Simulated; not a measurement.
# States across TiAl/BeO/Ir

The density of states of TiAl/BeO/Ir, layer by layer along the current (PBE). Dotted lines bound the barrier, the dashed one is the Fermi level; the scale's end colour stands for higher values too. The parts are TiAl L1_0 (001), BeO zinc blende (001) and Ir fcc (001). To fit on one net, parts of the stack are strained in the plane by up to 4.4 %. Spin–orbit coupling is left out. The stack stands between vacuum, so its outermost layers are free surfaces.

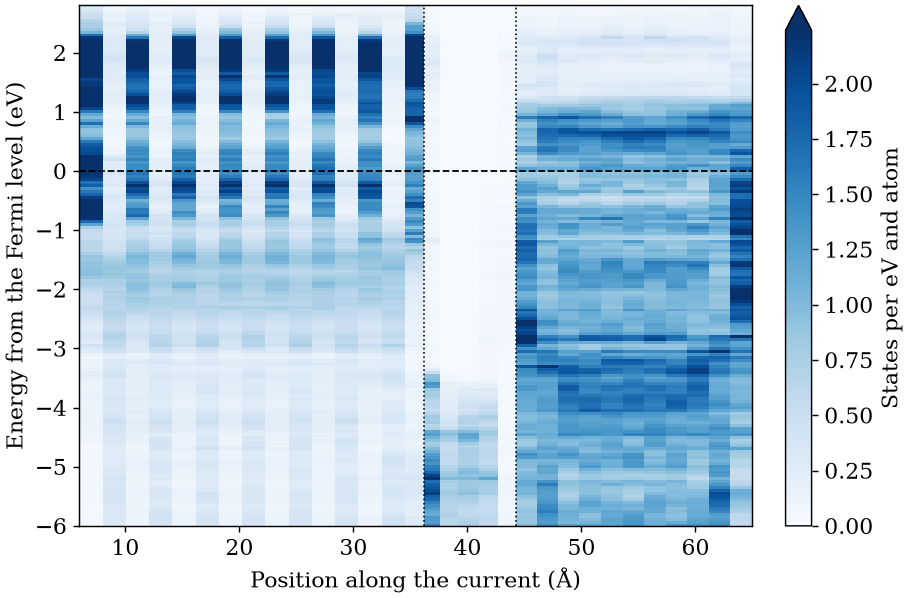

Within 0.15 eV of the Fermi level the layers inside the left electrode have 0.16 to 0.30 (Al) and about 1.5 (Ti) states per eV and atom and those inside the right one about 1.1; the barrier's first layer has 0.050 (O), its last one 0.038 (Be), and those between them 0.0018 to 0.018. Only some of the empty bands were computed, so the map stops below the last of them and may lack states near its top.

Cost of the run (SCF, transmission and DOS, PBE, Ti8Be4Al7Ir11O4, 34 atoms, k-mesh 10×10×1, cutoff 420 eV): 6.7 min of wall time on 4 threads of Arm Neoverse V1, shared host.
